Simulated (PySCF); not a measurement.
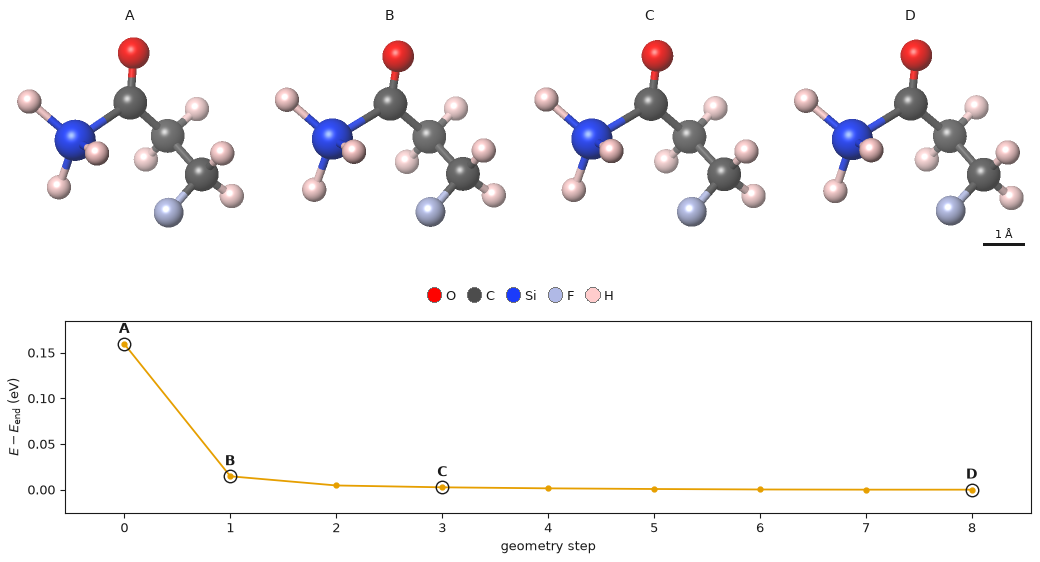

Frames of a relaxation of C$_{3}$H$_{7}$FOSi, marked on the history of the run. A ball-and-stick model, seen at a tilt.

The start comes from GFN2-xTB. Its atoms were then displaced at random by about 0.01 Å.

Theory: PySCF, PBE0-D3(BJ)/def2-SVP geometry optimisation, gas phase. 

What happens along the run?

The largest moves after the best rigid fit, 0.18 Å, are those of H atoms. By element the largest moves are H 0.18 Å, O 0.15 Å, F 0.09 Å, Si 0.07 Å, C 0.06 Å. Some distances before and after: H–Si 1.432 → 1.492 Å, H–Si 1.455 → 1.491 Å, C–H 1.070 → 1.103 Å, C–C 1.488 → 1.517 Å. Among the angles between lasting bonds that change: C–Si–H 109.1° → 112.5°, Si–C–C 117.4° → 120.6°, C–C–H 106.5° → 109.6°. After 8 geometry steps the energy has fallen by 0.159 eV. From step 0 to 1: the O atom moves most (0.21 Å), energy −0.145 eV. From step 1 to 3: an H atom moves most (0.08 Å), energy −0.012 eV. From step 3 to 8: an H atom moves most (0.07 Å), energy −0.003 eV.

```csv
step,"E − E(0), eV"
0,0.0000
1,-0.1448
2,-0.1549
3,-0.1569
4,-0.1580
5,-0.1587
6,-0.1593
7,-0.1595
8,-0.1595
```

Time and hardware: the PBE0-D3(BJ)/def2-SVP geometry optimisation behind this (13 atoms in its input) needed 56 s of wall time on one thread of Arm Neoverse V1, with a peak memory of 0.51 GiB. The host was shared with other jobs.
